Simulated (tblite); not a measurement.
## Geometry relaxation, with input and output: C₃H₈Ge

The run: geometry relaxation of C₃H₈Ge. Method and program: GFN2-xTB, R-SCC (tblite 0.8.0).

The atoms were displaced at random from an optimised geometry.

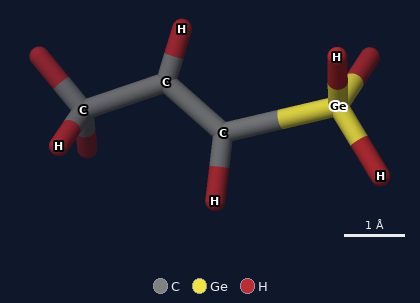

Figure 1. The structure as given in the input (stick view, seen at a tilt). Sticks mark near contacts. Bond lengths as drawn: C–C 1.33 to 1.52 Å, C–Ge 2.06 Å, C–H 0.95 to 1.18 Å and Ge–H 1.40 to 1.47 Å.

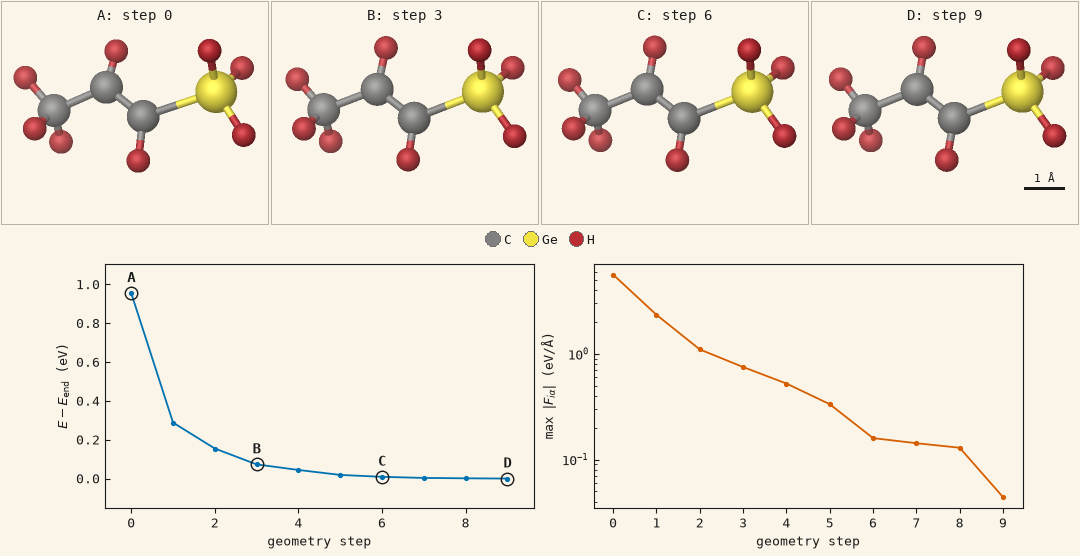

Figure 2. Frames of the relaxation (ball-and-stick view, seen at a tilt) above the curves, on which the letters mark them (steps are counted from 0).

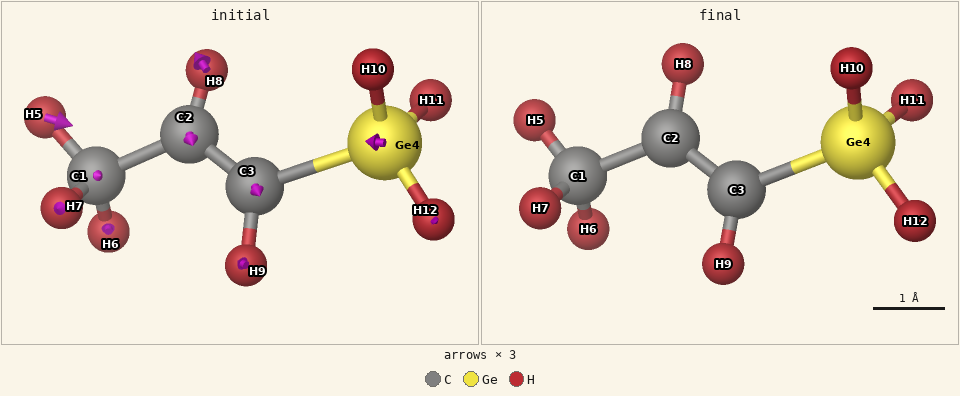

Figure 3. Before (left) and after (right) the relaxation, at one scale (ball-and-stick view, seen at a tilt). The pink arrows give the displacements, magnified 3 times. The largest move after the best rigid fit is that of H5, 0.14 Å. Largest moves by element: H 0.14 Å, Ge 0.10 Å, C 0.08 Å. Among the contacts that change: C2–H8 0.948 → 1.083 Å, C3–Ge4 2.058 → 1.945 Å, Ge4–H12 1.400 → 1.492 Å, C1–H5 1.176 → 1.086 Å. Among the angles that change: C1–C2–H8 125.8° → 116.1°, Ge4–C3–H9 108.9° → 116.8°, C3–C2–H8 112.1° → 119.5°. Over 9 geometry steps the energy falls by 0.955 eV. Largest force component: 5.6 eV/Å at the start, 0.044 eV/Å at the end. (Atoms are counted from 1 in the order of the input.)

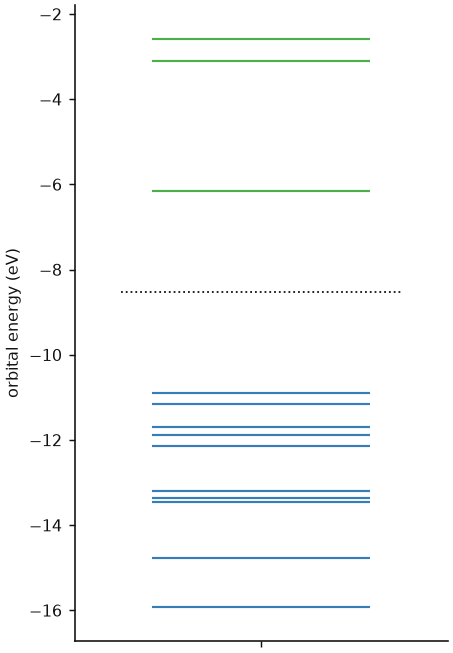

Figure 4. Orbital energies near the frontier; the dotted line parts filled from empty levels, and levels within 0.02 eV of each other stand side by side. Highest filled −10.89 eV, lowest empty −6.15 eV, 4.74 eV apart.

The input that produced these results follows, with the program's output.

Input (script.py):
```python
# GFN2-xTB geometry optimisation
import json
import numpy as np
from tblite.interface import Calculator
from scipy.optimize import minimize

symbols = ["C", "C", "C", "Ge", "H", "H", "H", "H", "H", "H", "H", "H"]
numbers = np.array([6, 6, 6, 32, 1, 1, 1, 1, 1, 1, 1, 1])
positions = np.array([  # bohr
    [-2.471826, 3.170622, 0.777961],
    [-1.324479, 0.797738, -0.370789],
    [0.782413, -0.229963, 0.529554],
    [2.572947, -3.435382, -0.753519],
    [-4.210767, 3.894013, -0.402236],
    [-2.878580, 2.852761, 2.730378],
    [-1.146319, 4.646256, 0.790123],
    [-1.923564, -0.058506, -1.825339],
    [1.922464, 0.595902, 2.200291],
    [3.315075, -3.077032, -3.398166],
    [0.656786, -5.448026, -0.681095],
    [4.699258, -3.924169, 0.743808],
])

calculator = Calculator("GFN2-xTB", numbers, positions, charge=0, uhf=0)
calculator.set("verbosity", 0)
calculator.set("accuracy", 0.1)
last, frames, energies, grads = [None], [], [], []

def fun(x):
    calculator.update(x.reshape(-1, 3))
    last[0] = calculator.singlepoint(last[0])
    return float(last[0].get('energy')), last[0].get('gradient').ravel()

def show(x):
    e, g = fun(x)
    frames.append(x.reshape(-1, 3).tolist())
    energies.append(e)
    grads.append(g.reshape(-1, 3).tolist())
    print(f"{len(energies) - 1:4d} {e:16.9f} {np.abs(g).max():12.3e} {np.linalg.norm(g):12.3e}")

print("step      energy/Eh       max grad     grad norm")
show(positions.ravel())
opt = minimize(fun, positions.ravel(), jac=True, method="L-BFGS-B", callback=show, options={"gtol": 0.001, "maxiter": 200})
print("converged:", opt.success, "-", opt.message)
fun(opt.x)
result = last[0]
final = opt.x.reshape(-1, 3)
print("final geometry (angstrom)")
for s, p in zip(symbols, final * 0.529177210903):
    print(f"{s:<2} {p[0]:12.6f} {p[1]:12.6f} {p[2]:12.6f}")
print(f"Energy: {result.get('energy') * 27.211386:.8f} eV")
eps = np.atleast_2d(result.get("orbital-energies")) * 27.211386
occ = np.atleast_2d(result.get("orbital-occupations"))
filled = occ.sum(axis=0) if eps.shape[0] == 1 else occ[0]
homo = np.nonzero(filled > 0.5)[0].max()
print(f"HOMO {eps[0, homo]:.4f} eV")
if homo + 1 < eps.shape[1]:
    print(f"LUMO {eps[0, homo + 1]:.4f} eV, gap {eps[0, homo + 1] - eps[0, homo]:.4f} eV")
mu = result.get("dipole") * 2.541746
print(f"Dipole moment: {np.linalg.norm(mu):.4f} D, components " + " ".join(f"{c:.4f}" for c in mu))
q = result.get("charges")
print("Charges:", " ".join(f"{s}{i + 1}={c:+.4f}" for i, (s, c) in enumerate(zip(symbols, q))))
out = {k: np.asarray(result.get(k)).tolist() for k in ("energy", "gradient", "charges", "dipole", "orbital-energies", "orbital-occupations")}
out.update(symbols=symbols, positions=(positions * 0.529177210903).tolist(), final=final.tolist(), frames=frames, step_energies=energies, grads=grads, success=bool(opt.success))
json.dump(out, open("results.json", "w"))
```

Command:
```bash
python script.py
```

What the program printed:
```
step      energy/Eh       max grad     grad norm
   0    -12.340595269    1.092e-01    2.261e-01
   1    -12.365094303    4.550e-02    8.656e-02
   2    -12.370000692    2.141e-02    4.724e-02
   3    -12.373003477    1.460e-02    2.689e-02
   4    -12.374057126    1.019e-02    2.504e-02
   5    -12.374996297    6.495e-03    1.320e-02
   6    -12.375356276    3.104e-03    8.230e-03
   7    -12.375564009    2.777e-03    6.330e-03
   8    -12.375637592    2.517e-03    6.764e-03
   9    -12.375683787    8.590e-04    2.489e-03
converged: True - CONVERGENCE: NORM OF PROJECTED GRADIENT <= PGTOL
final geometry (angstrom)
C     -1.271554     1.664120     0.398083
C     -0.631534     0.432406    -0.167145
C      0.477659    -0.122204     0.306573
Ge     1.293926    -1.740957    -0.397269
H     -2.150870     1.948789    -0.172987
H     -1.578198     1.492837     1.430360
H     -0.565675     2.494679     0.394081
H     -1.130480    -0.016139    -1.016943
H      0.960518     0.337685     1.160022
H      1.745388    -1.612850    -1.815362
H      0.354194    -2.901286    -0.356762
H      2.493135    -2.091270     0.417783
Energy: -336.75950853 eV
HOMO -10.8871 eV
LUMO -6.1481 eV, gap 4.7390 eV
Dipole moment: 1.5054 D, components -0.8425 1.2006 0.3391
Charges: C1=-0.1049 C2=-0.0197 C3=-0.0874 Ge4=+0.0864 H5=+0.0403 H6=+0.0489 H7=+0.0485 H8=+0.0342 H9=+0.0371 H10=-0.0266 H11=-0.0277 H12=-0.0291
```

Trajectory as extended XYZ (Å, eV, eV/Å), 9 of the 10 frames kept, from step=0 to step=9:
```
12
Properties=species:S:1:pos:R:3:forces:R:3 step=0 energy=-335.80470
C    -1.3080    1.6778    0.4117   -1.6781  -0.5547  -1.9444
C    -0.7009    0.4221   -0.1962    2.9548   3.1201   5.6143
C     0.4140   -0.1217    0.2802    2.0341  -0.3947   1.2154
Ge    1.3615   -1.8179   -0.3987   -2.4905   1.9772  -0.4060
H    -2.2282    2.0606   -0.2129    1.5235  -0.9195   1.3778
H    -1.5233    1.5096    1.4448   -0.6805  -0.2202   0.4439
H    -0.6066    2.4587    0.4181    1.0398   1.0459  -0.2650
H    -1.0179   -0.0310   -0.9659   -3.0840  -2.7331  -5.4750
H     1.0173    0.3153    1.1643   -1.2358  -0.4128  -1.2187
H     1.7543   -1.6283   -1.7982    0.1813  -0.0287  -0.4499
H     0.3476   -2.8830   -0.3604   -0.0645  -0.4306   0.0112
H     2.4867   -2.0766    0.3936    1.4998  -0.4490   1.0964
12
Properties=species:S:1:pos:R:3:forces:R:3 step=1 energy=-336.47136
C    -1.3304    1.6704    0.3857    0.0167   0.8474   0.4364
C    -0.6615    0.4637   -0.1214   -0.3430  -1.7319  -2.3399
C     0.4412   -0.1270    0.2964    1.4498  -0.1744   0.9669
Ge    1.3283   -1.7916   -0.4042   -1.0138   1.3060   0.2084
H    -2.2079    2.0484   -0.1945    0.6904  -0.7253   0.6183
H    -1.5324    1.5067    1.4508   -0.5946   0.0527  -0.2501
H    -0.5927    2.4726    0.4146    0.0499   0.2551  -0.2193
H    -1.0590   -0.0674   -1.0389   -0.2063   0.8723   0.9429
H     1.0009    0.3098    1.1481   -0.4104  -0.1892  -0.3445
H     1.7567   -1.6287   -1.8042    0.1006   0.0095  -0.3438
H     0.3467   -2.8887   -0.3603   -0.1108  -0.3571   0.0094
H     2.5067   -2.0826    0.4082    0.3717  -0.1651   0.3151
12
Properties=species:S:1:pos:R:3:forces:R:3 step=2 energy=-336.60487
C    -1.3320    1.6783    0.3881    0.5367   0.0879   0.2663
C    -0.6619    0.4497   -0.1389    0.3650  -1.1009  -1.0645
C     0.4577   -0.1291    0.3073    0.0748   0.1080   0.0442
Ge    1.3157   -1.7765   -0.4025   -0.5536   0.8881   0.2301
H    -2.1995    2.0402   -0.1869    0.3705  -0.5359   0.3982
H    -1.5390    1.5070    1.4487   -0.5314   0.0367  -0.2182
H    -0.5912    2.4763    0.4121    0.0501   0.2247  -0.2006
H    -1.0643   -0.0615   -1.0352   -0.2695   0.5658   0.5449
H     0.9955    0.3075    1.1434   -0.1355   0.0552   0.0842
H     1.7579   -1.6286   -1.8081    0.0479   0.0218  -0.2272
H     0.3455   -2.8927   -0.3602   -0.0667  -0.2528   0.0102
H     2.5120   -2.0847    0.4125    0.1117  -0.0987   0.1326
12
Properties=species:S:1:pos:R:3:forces:R:3 step=3 energy=-336.68658
C    -1.3209    1.6807    0.3926    0.7506  -0.5646  -0.0476
C    -0.6496    0.4249   -0.1604   -0.0489   0.4541   0.1344
C     0.4636   -0.1271    0.3110    0.0570  -0.0646  -0.1241
Ge    1.2979   -1.7509   -0.3972   -0.0092   0.1712   0.0867
H    -2.1878    2.0252   -0.1748    0.1557  -0.3877   0.1694
H    -1.5535    1.5076    1.4437   -0.3584  -0.0253  -0.1294
H    -0.5886    2.4833    0.4067    0.1003   0.1589  -0.1493
H    -1.0750   -0.0502   -1.0277   -0.4159   0.0775  -0.1261
H     0.9902    0.3081    1.1436   -0.0572   0.1956   0.2449
H     1.7594   -1.6281   -1.8146   -0.0389   0.0406  -0.0244
H     0.3437   -2.8998   -0.3599    0.0308  -0.0545   0.0114
H     2.5170   -2.0878    0.4174   -0.1660  -0.0011  -0.0460
12
Properties=species:S:1:pos:R:3:forces:R:3 step=4 energy=-336.71525
C    -1.3029    1.6712    0.3934    0.2615  -0.1987  -0.0729
C    -0.6494    0.4260   -0.1672    0.5239   0.1593   0.4500
C     0.4703   -0.1288    0.3118   -0.4658   0.2541  -0.2827
Ge    1.2917   -1.7391   -0.3938    0.1603  -0.1781  -0.0417
H    -2.1803    2.0121   -0.1672    0.2279  -0.3687   0.1269
H    -1.5654    1.5073    1.4394   -0.1821  -0.0629  -0.1000
H    -0.5857    2.4888    0.4018    0.1172   0.0685  -0.0917
H    -1.0866   -0.0444   -1.0271   -0.3797   0.0092  -0.2014
H     0.9868    0.3119    1.1478   -0.0510   0.1908   0.2156
H     1.7591   -1.6271   -1.8172   -0.0736   0.0522   0.0615
H     0.3437   -2.9032   -0.3596    0.0769   0.0458   0.0130
H     2.5154   -2.0889    0.4183   -0.2155   0.0286  -0.0766
12
Properties=species:S:1:pos:R:3:forces:R:3 step=6 energy=-336.75060
C    -1.2752    1.6614    0.3963   -0.0771   0.1350   0.0197
C    -0.6366    0.4303   -0.1700    0.0629  -0.0455   0.0155
C     0.4728   -0.1215    0.3102   -0.0098  -0.0200  -0.0737
Ge    1.2916   -1.7367   -0.3943    0.0491  -0.1164  -0.0502
H    -2.1580    1.9744   -0.1543    0.0065  -0.1331  -0.1596
H    -1.5860    1.5025    1.4281    0.0886  -0.0788   0.0513
H    -0.5758    2.4968    0.3921    0.0748  -0.0375   0.0259
H    -1.1172   -0.0313   -1.0278   -0.0350   0.0992   0.0997
H     0.9757    0.3248    1.1590   -0.0811   0.0940   0.0273
H     1.7541   -1.6225   -1.8164   -0.0586   0.0521   0.0400
H     0.3488   -2.9037   -0.3584    0.0540   0.0535   0.0094
H     2.5023   -2.0887    0.4161   -0.0742  -0.0025  -0.0052
12
Properties=species:S:1:pos:R:3:forces:R:3 step=7 energy=-336.75625
C    -1.2717    1.6644    0.3974   -0.0385  -0.0208   0.0582
C    -0.6331    0.4319   -0.1689   -0.0260  -0.0412  -0.0432
C     0.4753   -0.1231    0.3063    0.0669   0.0488   0.0983
Ge    1.2934   -1.7410   -0.3967   -0.0081   0.0205  -0.0003
H    -2.1539    1.9598   -0.1607   -0.0199  -0.0347  -0.1428
H    -1.5858    1.4973    1.4289    0.1096  -0.0209  -0.0038
H    -0.5696    2.4968    0.3914    0.0251  -0.0150   0.0394
H    -1.1258   -0.0239   -1.0236    0.0134   0.0737   0.0944
H     0.9689    0.3326    1.1628   -0.0953  -0.0168  -0.1152
H     1.7500   -1.6187   -1.8144   -0.0296   0.0457  -0.0225
H     0.3526   -2.9013   -0.3576   -0.0033  -0.0142   0.0058
H     2.4961   -2.0890    0.4156    0.0057  -0.0252   0.0318
12
Properties=species:S:1:pos:R:3:forces:R:3 step=8 energy=-336.75826
C    -1.2706    1.6629    0.4002   -0.0212   0.0766  -0.1246
C    -0.6305    0.4324   -0.1673   -0.0827  -0.0094  -0.0413
C     0.4774   -0.1205    0.3078    0.0178  -0.1294  -0.0844
Ge    1.2946   -1.7426   -0.3979   -0.0565   0.1153   0.0438
H    -2.1525    1.9502   -0.1706    0.0819  -0.0199  -0.0073
H    -1.5807    1.4936    1.4289    0.0448  -0.0092   0.0694
H    -0.5649    2.4964    0.3928   -0.0663  -0.0682   0.0368
H    -1.1307   -0.0172   -1.0184    0.0286   0.0148   0.0393
H     0.9609    0.3362    1.1597    0.0467   0.0591   0.0683
H     1.7463   -1.6144   -1.8144   -0.0136   0.0396  -0.0444
H     0.3545   -2.9007   -0.3569   -0.0249  -0.0339   0.0027
H     2.4926   -2.0903    0.4167    0.0453  -0.0353   0.0418
12
Properties=species:S:1:pos:R:3:forces:R:3 step=9 energy=-336.75951
C    -1.2715    1.6641    0.3981    0.0187  -0.0293   0.0105
C    -0.6315    0.4324   -0.1671    0.0025  -0.0187  -0.0006
C     0.4777   -0.1222    0.3066   -0.0346  -0.0052  -0.0152
Ge    1.2939   -1.7410   -0.3973   -0.0219   0.0442   0.0208
H    -2.1509    1.9488   -0.1730    0.0170   0.0084  -0.0284
H    -1.5782    1.4928    1.4304    0.0366   0.0094  -0.0114
H    -0.5657    2.4947    0.3941   -0.0297  -0.0135   0.0194
H    -1.1305   -0.0161   -1.0169   -0.0041  -0.0144  -0.0111
H     0.9605    0.3377    1.1600    0.0237   0.0216   0.0135
H     1.7454   -1.6128   -1.8154   -0.0177   0.0379  -0.0252
H     0.3542   -2.9013   -0.3568   -0.0140  -0.0164   0.0015
H     2.4931   -2.0913    0.4178    0.0235  -0.0240   0.0260
```

Key numbers:

```csv
quantity,value
outcome,converged
total energy,−12.375684 hartree
basis functions,29
largest force,0.054 eV/Å
HOMO,−10.89 eV
LUMO,−6.15 eV
dipole moment,1.51 D
hardware,"1 thread of AMD EPYC (Zen 3), 176 GiB of memory available, shared host"
wall time,0.69 s
peak memory,0.11 GiB
```

Notes:

Settings chosen away from the usual ones: accuracy.
